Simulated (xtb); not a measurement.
# GaH3S3 (SMILES [SH][Ga]([SH])[SH]): GFN2-xTB

What is the energy change on altering one bond length of GaH3S3 at GFN2-xTB? 

The results are computed with xtb 6.7.1.

11 further runs of the same task are left out: 11 set aside as unsound or not needed.

**1. Starting point**

GaH3S3 has 7 atoms, charge 0, and is taken as a singlet. SMILES: `[SH][Ga]([SH])[SH]`. Geometry: relaxed at PBE0-D4/def2-TZVP.

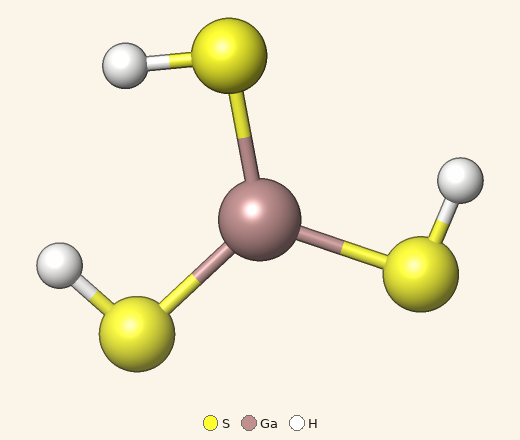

The structure, seen from a chosen angle (sulfur yellow, gallium pink, hydrogen white).

**2. Energy and forces at GFN2-xTB**

File coord:

```
$coord
      1.275565134122      1.524253092123     -3.008066045179  s
      0.195964599124     -0.344308099907      0.541784479930  ga
     -3.725972999925     -0.700521474399      1.846262423759  s
      3.149984477139     -1.953598867638      2.961389809901  s
     -1.108702317318      2.105910793283     -3.654163407189  h
     -4.695213529245      0.499265642126     -0.168941515542  h
      5.024403820155     -1.259691434676      1.395562743036  h
$end
```

Started as:

```console
xtb coord --grad --gfn2 | tee xtb.out
```

The log of the run:

```text
* xtb version 6.7.1
[...]
          :  # basis functions                  43          :
[...]
          :  # electrons                        24          :
[...]
          :  Hamiltonian                  GFN2-xTB          :
[...]
          :  net charge                          0          :
          :  unpaired electrons                  0          :
[...]
   *** convergence criteria satisfied after 11 iterations ***
[...]
         ::                     SUMMARY                     ::
         :::::::::::::::::::::::::::::::::::::::::::::::::::::
         :: total energy             -12.561130059319 Eh    ::
         :: gradient norm              0.024022398211 Eh/a0 ::
         :: HOMO-LUMO gap              3.492663196091 eV    ::
         ::.................................................::
         :: SCC energy               -12.604459058354 Eh    ::
         :: -> isotropic ES            0.021827164186 Eh    ::
         :: -> anisotropic ES          0.000120378152 Eh    ::
         :: -> anisotropic XC          0.004284343668 Eh    ::
         :: -> dispersion             -0.005977964274 Eh    ::
         :: repulsion energy           0.043328999035 Eh    ::
         :: add. restraining           0.000000000000 Eh    ::
         :: total charge              -0.000000000000 e     ::
         :::::::::::::::::::::::::::::::::::::::::::::::::::::
[...]
        12        2.0000           -0.4176301             -11.3643 (HOMO)
        13                         -0.2892771              -7.8716 (LUMO)
[...]
     #   Z          covCN         q      C6AA      α(0)
     1  16          1.787    -0.242   151.421    20.712
     2  31          2.597     0.088   216.520    32.998
     3  16          1.788    -0.221   150.485    20.648
     4  16          1.788    -0.213   150.107    20.622
     5   1          0.922     0.192     1.142     1.671
     6   1          0.922     0.194     1.130     1.662
     7   1          0.922     0.203     1.084     1.628
[...]
     #   Z sym  total        # sym  WBO       # sym  WBO       # sym  WBO
 ---------------------------------------------------------------------------
     1  16      2.283 --     2      1.068     5      0.897     3      0.166
                             4      0.151
     2  31      3.501 --     4      1.138     3      1.101     1      1.068
     3  16      2.305 --     2      1.101     6      0.891     1      0.166
                             4      0.145
     4  16      2.329 --     2      1.138     7      0.888     1      0.151
                             3      0.145
     5   1      0.963 --     1      0.897
     6   1      0.961 --     3      0.891
     7   1      0.958 --     4      0.888
 ---------------------------------------------------------------------------
[...]
molecular dipole:
                 x           y           z       tot (Debye)
 q only:       -0.241       0.416      -0.712
   full:       -0.311       0.490      -0.838       2.591
molecular quadrupole (traceless):
[...]
          | TOTAL ENERGY              -12.561130059319 Eh   |
          | GRADIENT NORM               0.024022398211 Eh/α |
          | HOMO-LUMO GAP               3.492663196091 eV   |
           -------------------------------------------------
[...]
```

Standard error:

```text
normal termination of xtb
```

It took 0.034 s on 1 thread of Arm Neoverse N1, shared host.

**3. The distorted shape, same level**

File input.inp:

```
$chrg 0
$spin 0
$end
```

File coord:

```
$coord angs
     1.7126560     0.9008460    -1.9369350  S
     1.1413560    -0.0879540    -0.0584350  Ga
    -1.9717000    -0.3707000     0.9770000  S
     2.7045560    -0.9395540     1.2219650  S
     0.4509560     1.2086460    -2.2788350  H
    -2.4846000     0.2642000    -0.0894000  H
     3.6964560    -0.5723540     0.3933650  H
$end
```

Started as:

```console
xtb coord --input input.inp --grad --gfn 2 > coord.out
```

The log of the run (excerpt; [...] marks lines left out):

```text
* xtb version 6.7.1
[...]
          :  # basis functions                  43          :
[...]
          :  # electrons                        24          :
[...]
          :  Hamiltonian                  GFN2-xTB          :
[...]
          :  net charge                          0          :
          :  unpaired electrons                  0          :
[...]
   *** convergence criteria satisfied after 14 iterations ***
[...]
         ::                     SUMMARY                     ::
         :::::::::::::::::::::::::::::::::::::::::::::::::::::
         :: total energy             -12.496705211431 Eh    ::
         :: gradient norm              0.062630179011 Eh/a0 ::
         :: HOMO-LUMO gap              0.420344962592 eV    ::
         ::.................................................::
         :: SCC energy               -12.534199566434 Eh    ::
         :: -> isotropic ES            0.026255666807 Eh    ::
         :: -> anisotropic ES          0.000831244422 Eh    ::
         :: -> anisotropic XC          0.004683262463 Eh    ::
         :: -> dispersion             -0.005010381573 Eh    ::
         :: repulsion energy           0.037494355002 Eh    ::
         :: add. restraining           0.000000000000 Eh    ::
         :: total charge              -0.000000000000 e     ::
         :::::::::::::::::::::::::::::::::::::::::::::::::::::
[...]
        12        1.9994           -0.3683426             -10.0231 (HOMO)
        13        0.0006           -0.3528952              -9.6028 (LUMO)
[...]
molecular dipole:
                 x           y           z       tot (Debye)
 q only:        0.988       0.497      -1.065
   full:        0.615       0.584      -1.163       3.661
molecular quadrupole (traceless):
[...]
          | TOTAL ENERGY              -12.496705211431 Eh   |
          | GRADIENT NORM               0.062630179011 Eh/α |
          | HOMO-LUMO GAP               0.420344962592 eV   |
           -------------------------------------------------
[...]
```

Standard error:

```text
normal termination of xtb
```

It took 0.038 s on 1 thread of Arm Neoverse N1, shared host.

**4. Summary of results**

At GFN2-xTB:

| quantity | value |
| --- | --- |
| first shape: total energy | -12.56113 Eh |
| first shape: dipole moment | 2.59 D |
| first shape: HOMO energy | -11.36 eV |
| first shape: LUMO energy | -7.87 eV |
| first shape: HOMO–LUMO gap | 3.49 eV |
| first shape: dispersion energy | -15.70 kJ/mol |
| first shape: largest force on an atom | 0.737 eV/Å |
| first shape: mean polarisability (D4 model) | 99.9 bohr³ |
| distorted shape: total energy | -12.49671 Eh |
| distorted shape: dipole moment | 3.66 D |
| distorted shape: HOMO energy | -10.02 eV |
| distorted shape: LUMO energy | -9.60 eV |
| distorted shape: HOMO–LUMO gap | 0.42 eV |
| distorted shape: dispersion energy | -13.15 kJ/mol |
| distorted shape: largest force on an atom | 2.338 eV/Å |
| distorted shape: mean polarisability (D4 model) | 100.2 bohr³ |
| energy change with the Ga2–S3 bond stretched from 2.195 to 3.293 Å | 1.753 eV |

What this shows: With the Ga2–S3 bond stretched from 2.195 to 3.293 Å the energy rises by 1.75 eV (40 kcal/mol). The first shape isn't relaxed at this level, so the change isn't measured from a minimum. The largest force (first shape) is 0.74 eV/Å: the shape isn't a stationary point for this species at this level. Mulliken charges (distorted shape) run from -0.37 on S3 to +0.24 on Ga2.
